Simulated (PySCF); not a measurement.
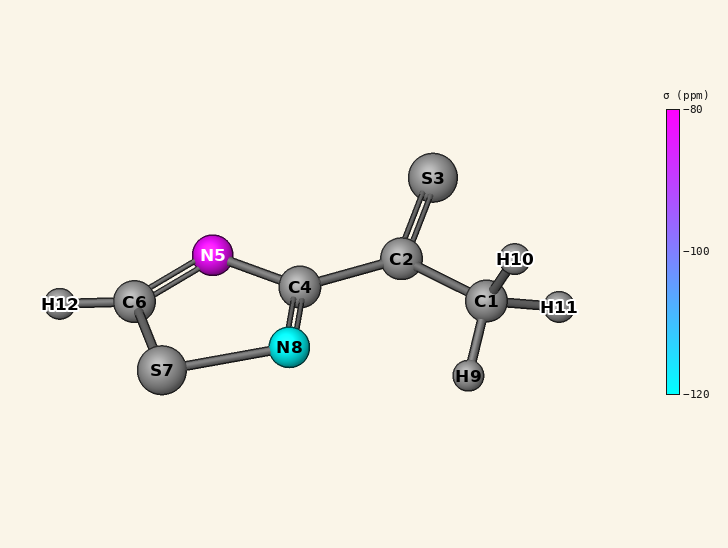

Atoms are coloured by their isotropic NMR shieldings (N only, the others grey). Geometry: a frame of a GFN2-xTB molecular-dynamics simulation, not a minimum. Method: GIAO PBE0/pcSseg-1 NMR shielding, non-relativistic, gas phase (PySCF 2.14.0).

Give the isotropic NMR shieldings of the N atoms atom by atom.

```csv
atom,σ (ppm)
N5,−82.3
N8,−119.7
```

Time and hardware: the PBE0/pcSseg-1 NMR shielding run behind this (12 atoms in its input) took 68 s of wall time on one thread (processor not recorded).
